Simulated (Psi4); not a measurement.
# OMP2/def2-TZVPP (core potential, density fitting for correlation) run of TlI (thallium iodide)

What is the vertical ionisation energy of TlI (thallium iodide) at OMP2/def2-TZVPP (core potential, density fitting for correlation)? 

The calculation is run with Psi4 1.11.

1 further run of the same task is left out (set aside as unsound or not needed).

## 1. The structure to begin with

The species is TlI (2 atoms), meant as a singlet with charge 0. SMILES: `[I][Tl]`. The coordinates come from a PBE0-D4/def2-TZVP relaxation.

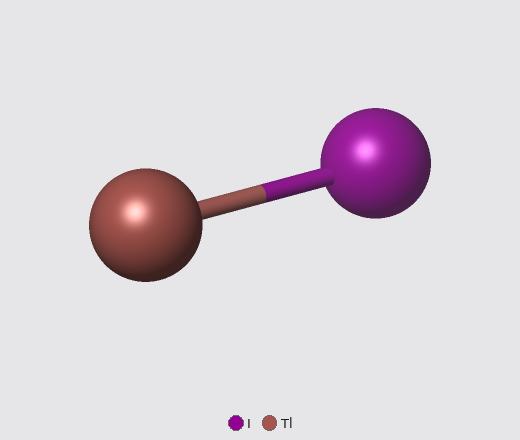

Viewed from a chosen angle; iodine purple, thallium brown.

## 2. A single-point energy at OMP2/def2-TZVPP (core potential, density fitting for correlation)

itl.py

```python
import psi4

psi4.set_memory(2200000000)
psi4.set_num_threads(1)
psi4.set_output_file('itl.out', False)

molecule = psi4.geometry("""
I      0.000000     0.000000    -0.008400
Tl     0.000000     0.000000     2.832460
symmetry c1
no_reorient
no_com
""")

psi4.set_options({
    'basis': 'def2-TZVPP',
    'puream': True,
    'e_convergence': 1e-09,
    'd_convergence': 1e-08,
    'scf_type': 'pk',
    'num_frozen_docc': 8,
})

e_tot = psi4.energy("omp2", molecule=molecule)
print('E =', round(e_tot, 9))
for k, v in sorted(psi4.core.scalar_variables().items()):
    print(f'{k:45s} {v:18.10f}')
```

The run is started by

```sh
python itl.py
```

itl.out:

```text
[...]
    !!!  WARNING: ECP capability is in beta. Please check occupations closely.  !!!
[...]
  Running in c1 symmetry.
[...]
  Nuclear repulsion =   97.793638405887648
[...]
  Multiplicity = 1
[...]
  Nalpha       = 23
  Nbeta        = 23
[...]
    Number of basis functions: 100
[...]
   @RHF iter   1:  -468.07134854106397   -3.84902e+00   6.83628e-03 ADIIS/DIIS
[...]
   @RHF iter  12:  -468.26602389004779   -2.61480e-12   2.31195e-09 DIIS
[...]
    Orbital Energies [Eh]
    ---------------------
    Doubly Occupied:
       1A     -7.684742     2A     -5.677241     3A     -5.534375
       4A     -5.532101     5A     -5.532101     6A     -3.503940
       7A     -3.503940     8A     -3.498959     9A     -2.228963
      10A     -2.227714    11A     -2.227714    12A     -2.225192
      13A     -2.225192    14A     -0.889143    15A     -0.879484
      16A     -0.879484    17A     -0.874200    18A     -0.874200
      19A     -0.824639    20A     -0.498379    21A     -0.340256
      22A     -0.340256    23A     -0.323890
[...]
  @RHF Final Energy:  -468.26602389004779
   => Energetics <=
    Nuclear Repulsion Energy =             97.7936384058876484
    One-Electron Energy =               -1015.4671164732826583
    Two-Electron Energy =                 449.4074541773471765
    Total Energy =                       -468.2660238900477907
[...]
 Multipole Moments:
 ------------------------------------------------------------------------------------
     Multipole            Electronic (a.u.)      Nuclear  (a.u.)        Total (a.u.)
 ------------------------------------------------------------------------------------
 L = 1.  Multiply by 2.5417464519 to convert [e a0] to [Debye]
 Dipole X            :         -0.0000001            0.0000000           -0.0000001
 Dipole Y            :          0.0000000            0.0000000            0.0000000
 Dipole Z            :       -110.0572453          112.0072044            1.9499591
 Magnitude           :                                                    1.9499591
[...]
	Warning: cc_lambda option is changed to TRUE
	For this residual convergence, default PCG convergence is:     1.00e-07
[...]
	DF-MP2 Total Energy (a.u.)         :  -469.12188890900660
[...]
	DF-MP2 Total Energy (a.u.)         :  -469.13708721859240
[...]
	DF-OMP2 Total Energy (a.u.)        :  -469.13708721855812
[...]
```

On the terminal:

```text
E = -469.137087219
CURRENT CORRELATION ENERGY                         -0.8710633285
CURRENT ENERGY                                   -469.1370872186
CURRENT REFERENCE ENERGY                         -468.2660238900
DD SOLVATION ENERGY                                 0.0000000000
HF KINETIC ENERGY                                 170.3613848802
HF POTENTIAL ENERGY                              -638.6274087703
HF TOTAL ENERGY                                  -468.2660238900
HF VIRIAL RATIO                                     3.7486629333
MP2 CORRELATION ENERGY                             -0.8558650190
MP2 DOUBLES ENERGY                                 -0.8558650190
MP2 SINGLES ENERGY                                  0.0000000000
MP2 TOTAL ENERGY                                 -469.1218889090
NUCLEAR REPULSION ENERGY                           97.7936384059
OMP2 CORRELATION ENERGY                            -0.8710633285
OMP2 REFERENCE CORRECTION ENERGY                    0.0074843929
OMP2 TOTAL ENERGY                                -469.1370872186
ONE-ELECTRON ENERGY                             -1015.4671164733
PCM POLARIZATION ENERGY                             0.0000000000
PE ENERGY                                           0.0000000000
SCF ITERATION ENERGY                             -468.2660238900
SCF ITERATIONS                                     12.0000000000
SCF TOTAL ENERGY                                 -468.2660238900
SCS(N)-MP2 CORRELATION ENERGY                     468.2660238900
SCS(N)-MP2 TOTAL ENERGY                             0.0000000000
SCS(N)-OMP2 CORRELATION ENERGY                    468.2660238900
SCS(N)-OMP2 TOTAL ENERGY                            0.0000000000
SCS-MP2 CORRELATION ENERGY                        468.2660238900
SCS-MP2 TOTAL ENERGY                                0.0000000000
SCS-OMP2 CORRELATION ENERGY                       468.2660238900
SCS-OMP2 TOTAL ENERGY                               0.0000000000
SOS-MP2 CORRELATION ENERGY                        468.2660238900
SOS-MP2 TOTAL ENERGY                                0.0000000000
SOS-OMP2 CORRELATION ENERGY                       468.2660238900
SOS-OMP2 TOTAL ENERGY                               0.0000000000
TWO-ELECTRON ENERGY                               449.4074541773
```

It took 22 s on 1 thread of Intel Xeon 6975P-C (Granite Rapids), shared host; peak memory 0.38 GiB.

## 3. The doublet cation at the same level

calc.in

```
memory 2200 MB

molecule mol {
  1 2
  I      0.000000     0.000000    -0.008400
  Tl     0.000000     0.000000     2.832460
  symmetry c1
}

set basis def2-TZVPP
set reference uhf
set puream true
set e_convergence 1e-09
set d_convergence 1e-08
set scf_type pk
set num_frozen_docc 8
set maxiter 100

e_tot, wfn = energy("omp2", return_wfn=True)
```

The run is started by

```sh
psi4 -i calc.in -o calc.out -n 1
```

calc.out:

```text
[...]
    !!!  WARNING: ECP capability is in beta. Please check occupations closely.  !!!
[...]
  Running in c1 symmetry.
[...]
  Nuclear repulsion =   97.793638405887648
[...]
  Multiplicity = 2
[...]
  Nalpha       = 23
  Nbeta        = 22
[...]
    Number of basis functions: 100
[...]
   @UHF iter   1:  -467.79734045408162   -3.54243e+00   6.01381e-03 DIIS/ADIIS
[...]
   @UHF iter  22:  -467.97445270940943   -7.67386e-12   8.34803e-09 DIIS
[...]
   @S^2 Observed:                7.895372025E-01
[...]
    Orbital Energies [Eh]
    ---------------------
    Alpha Occupied:
       1A     -7.946515     2A     -5.903662     3A     -5.808361
       4A     -5.787179     5A     -5.787179     6A     -3.729399
       7A     -3.728236     8A     -3.728236     9A     -2.499862
      10A     -2.493435    11A     -2.493435    12A     -2.475907
      13A     -2.475907    14A     -1.137310    15A     -1.102663
      16A     -1.102663    17A     -1.101297    18A     -1.101297
      19A     -1.081027    20A     -0.736383    21A     -0.593302
      22A     -0.578774    23A     -0.578774
    Alpha Virtual:
      24A     -0.166801    25A     -0.166801    26A     -0.115657
[...]
  @UHF Final Energy:  -467.97445270940943
   => Energetics <=
    Nuclear Repulsion Energy =             97.7936384058876484
    One-Electron Energy =               -1004.4225486655734585
    Two-Electron Energy =                 438.6544575502763337
    Total Energy =                       -467.9744527094094337
  UHF NO Occupations:
  HONO-2 :   21  A 1.9977143
  HONO-1 :   22  A 1.9838133
[...]
 Multipole Moments:
 ------------------------------------------------------------------------------------
     Multipole            Electronic (a.u.)      Nuclear  (a.u.)        Total (a.u.)
 ------------------------------------------------------------------------------------
 L = 1.  Multiply by 2.5417464519 to convert [e a0] to [Debye]
 Dipole X            :         -0.0000011            0.0000000           -0.0000011
 Dipole Y            :          0.0000000            0.0000000            0.0000000
 Dipole Z            :         40.8689809          -39.7825265            1.0864544
 Magnitude           :                                                    1.0864544
[...]
	Warning: cc_lambda option is changed to TRUE
	For this residual convergence, default PCG convergence is:     1.00e-07
[...]
	DF-SCS-MP2 Total Energy (a.u.)     :  -468.69773526255460
	DF-SOS-MP2 Total Energy (a.u.)     :  -468.64993276683765
[...]
	DF-SCS-OMP2 Total Energy (a.u.)    :  -468.70878874166226
	DF-SOS-OMP2 Total Energy (a.u.)    :  -468.60577956506052
	DF-SCS(N)-OMP2 Total Energy (a.u.) :  -468.51110775034169
[...]
	DF-OMP2 Total Energy (a.u.)        :  -468.80838038323213
[...]
```

Wall time 56 s (1 thread of Intel Xeon 6975P-C (Granite Rapids), shared host); peak memory 0.39 GiB.

## 4. Summary of results

Level: OMP2/def2-TZVPP (core potential, density fitting for correlation), 8 core orbitals frozen.

```
                                                                  quantity          value
                                                 singlet TlI: total energy  -469.13709 Eh
                          singlet TlI: HOMO energy (Hartree–Fock orbitals)       -8.81 eV
                          singlet TlI: LUMO energy (Hartree–Fock orbitals)        0.29 eV
                        singlet TlI: HOMO–LUMO gap (Hartree–Fock orbitals)        9.10 eV
                  singlet TlI: correlation energy (8 core orbitals frozen)     -871.1 mEh
                                              doublet cation: total energy  -468.80838 Eh
doublet cation: HOMO energy (Hartree–Fock orbitals) (highest over α and β)      -15.36 eV
 doublet cation: LUMO energy (Hartree–Fock orbitals) (lowest over α and β)       -7.14 eV
               doublet cation: correlation energy (8 core orbitals frozen)     -833.9 mEh
                         doublet cation: ⟨S²⟩ of the reference determinant          0.790
                        vertical ionisation energy (to the doublet cation)       8.945 eV
```

What this shows: Removing an electron at fixed nuclei costs 8.94 eV (206 kcal/mol).
